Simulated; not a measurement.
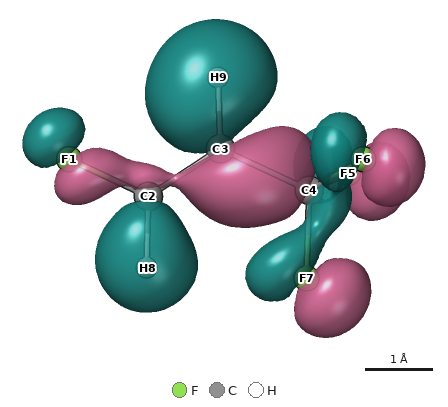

Figure 1: C$_{3}$H$_{2}$F$_{4}$ (SMILES F/C=C/C(F)(F)F). The HOMO−1 at ±0.1 Å⁻³ᐟ² (teal and pink are the two phases), seen across its widest extent.

Geometry: PBE0-D4/def2-TZVP.

These are results of isolated molecule in a Gaussian basis; Hartree-Fock, not measurements.

```yaml
atoms:
  - { symbol: F, position_ang: [0.5903, -2.0588, 1.4192] }
  - { symbol: C, position_ang: [0.5525, -1.1568, 0.4487] }
  - { symbol: C, position_ang: [-0.2454, -0.1088, 0.5116] }
  - { symbol: C, position_ang: [-0.2890, 0.9029, -0.5748] }
  - { symbol: F, position_ang: [-1.5193, 1.0003, -1.0993] }
  - { symbol: F, position_ang: [0.0308, 2.1220, -0.1170] }
  - { symbol: F, position_ang: [0.5510, 0.6209, -1.5783] }
  - { symbol: H, position_ang: [1.2303, -1.3801, -0.3663] }
  - { symbol: H, position_ang: [-0.9013, 0.0584, 1.3562] }
```

> Where does this orbital lie, and at what energy?

It lies mainly on C3 (about 30 %), C4 (about 15 %), H9 (about 15 %), F7 (about 10 %), C2 (about 10 %), F5 (about 10 %) and F6 (about 10 %). Its energy is −16.13 eV.

Cost: the run behind this (9 atoms in its input) took 8.4 s of wall time on one thread of Arm Neoverse V1. Command: `dft run in.yaml --threads 1 --pin off --max-ram 3480MiB --events-out events.jsonl --progress --plain --runs-dir runs`. The host was shared with other jobs. The program was a development build.
